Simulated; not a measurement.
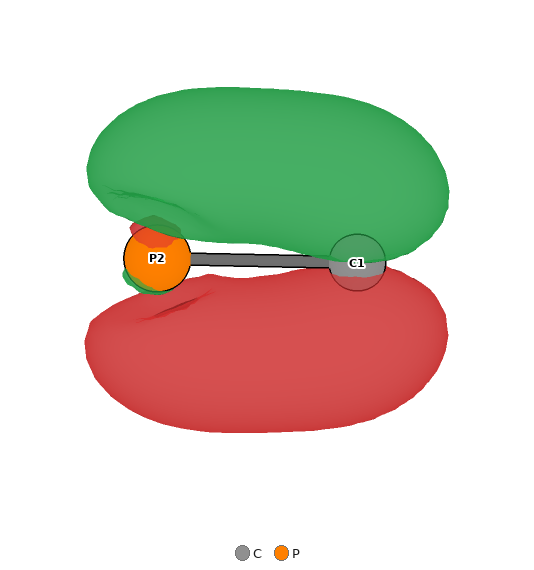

Figure 1: PC (SMILES [C]#P) (doublet). The HOMO (α) at ±0.2 Å⁻³ᐟ² (green and red are the two phases), seen from one side.

Geometry: PBE0-D4/def2-TZVP; ⟨S²⟩ = 0.81, above the pure value of 0.75.

These are results of UKS PBE0-D4/def2-TZVPP, not measurements.

The calculation's input:

```
crystal:
  periodic: [false, false, false]
  atoms:
    - {symbol: C, position_ang: [-0.658126, 0.237753, -0.332822]}
    - {symbol: P, position_ang: [0.658126, -0.237753, 0.332822]}
basis:
  gaussian: {orbitals: def2-TZVPP}
magnetization: {spin_polarized: true, initial_magnetization: 1}
hamiltonian: {xc: pbe0, dispersion: d4}
output: {orbitals: {seedname: orbitals}}
```

Run with:

```sh
dft run in.yaml --threads 2 --pin off --events-out ev --progress --plain --max-ram 32768MiB --backend cpu
```

Question: Describe this orbital and give its energy.

Answer: It lies mainly on C1 (about 50 %) and P2 (about 50 %); π-bonding across C1–P2. It is one of a degenerate set, so its orientation is arbitrary. Its energy is −8.63 eV.

The PBE0-D4/def2-TZVPP single point behind this (2 atoms in its input) took 1.3 s of wall time on 2 threads of AMD EPYC 7R13. The host was shared, and the program was a development build.
